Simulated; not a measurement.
# Sb5O: what a guessed cell relaxes into

Where does this trial cell of Sb5O go when cell and atoms are let free?

Computed with an electronic-structure code (DFT PBE, scalar-relativistic, plane waves, PAW, unless a step's input says otherwise).

## Step 1: The system as given

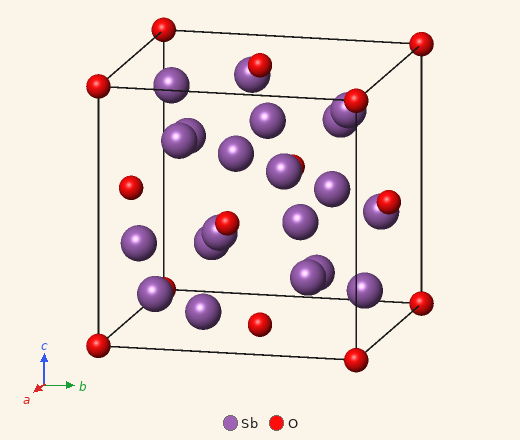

Start, viewed slightly off an axis; antimony purple, oxygen red. Atoms on the faces are drawn again on the opposite ones. The cell drawn here is the conventional one.

Coordinates:

```cif
data_structure
_symmetry_space_group_name_H-M 'F-43m'
_symmetry_Int_Tables_number 216
_cell_length_a 8.5268
_cell_length_b 8.5268
_cell_length_c 8.5268
_cell_angle_alpha 90.000
_cell_angle_beta 90.000
_cell_angle_gamma 90.000
_cell_volume 619.95
loop_
_atom_site_label
_atom_site_type_symbol
_atom_site_symmetry_multiplicity
_atom_site_Wyckoff_symbol
_atom_site_fract_x
_atom_site_fract_y
_atom_site_fract_z
_atom_site_occupancy
Sb1 Sb 16 e 0.62500 0.12500 0.12500 1
Sb2 Sb 4 c 0.25000 0.25000 0.25000 1
O1 O 4 a 0.00000 0.00000 0.00000 1
```

Recipe of the guess: species swapped into a database cell of ErCu5 (F-43m, No. 216), with O on the Er sites and Sb on the Cu sites. Lengths come from tabulated atomic sizes and are only a guess.

## Step 2: A first look at the guess

Contents of input.yaml:

```yaml
crystal:
  lattice:
    - [0.0, 4.26339799, 4.26339799]
    - [4.26339799, 0.0, 4.26339799]
    - [4.26339799, 4.26339799, 0.0]
  atoms:
    - { symbol: Sb, position: [0.375, 0.375, 0.875] }
    - { symbol: Sb, position: [0.375, 0.875, 0.375] }
    - { symbol: Sb, position: [0.875, 0.375, 0.375] }
    - { symbol: Sb, position: [0.375, 0.375, 0.375] }
    - { symbol: Sb, position: [0.75, 0.75, 0.75] }
    - { symbol: O, position: [0.0, 0.0, 0.0] }
basis:
  ecutwfc: 420
kpoints:
  mp_grid: { grid: [4, 4, 4] }
hamiltonian:
  xc: pbe
scf:
  occupations: { method: gaussian, width: 0.1 }
  lower_state_search: "off"
output:
  forces: true
  stress: true
  eigenvalues: true
```

The run is started by

```sh
> dft run input.yaml --threads 1 --pin off --max-ram 2560MiB --backend cpu --events-out ev --progress --plain --runs-dir out
```

Output, shortened:

```text
[...]
SCF converged after 7 iterations
Free energy (F): -32983.331577 eV
[...]
E sigma→0 (E₀):  -32983.312210 eV
Entropy (-TS):   -0.038734 eV (-6.456 meV/atom)
Fermi energy:    9.566117 eV
[...]
--- Forces (eV/Å), atoms counted from 1 ---
  atom   1  Sb     0.18693583     0.18693583    -0.18693583
  atom   2  Sb     0.18693583    -0.18693583     0.18693583
  atom   3  Sb    -0.18693583     0.18693583     0.18693583
  atom   4  Sb    -0.18693583    -0.18693583    -0.18693583
  atom   5  Sb     0.00000000    -0.00000000    -0.00000000
  atom   6  O     -0.00000000     0.00000000     0.00000000
[...]
--- Stress (GPa, compression-positive) ---
        1.916585       0.000000       0.000000
        0.000000       1.916585      -0.000000
        0.000000      -0.000000       1.916585
  P = ⅓ Tr σ = 1.9166 GPa (19.166 kbar)
--- Band table (eV; the first three rows and the last of 8) ---
[...]
```

Run time: 3.2 s. Hardware: 1 thread of Intel Xeon Platinum 8488C (Sapphire Rapids), shared host; peak memory 0.43 GiB.

Read-out: pressure 1.9 GPa, largest force 0.32 eV/Å, gap on this mesh none (metal). The relaxation goes to the converged mesh at once.

[end of part 1 of 2]
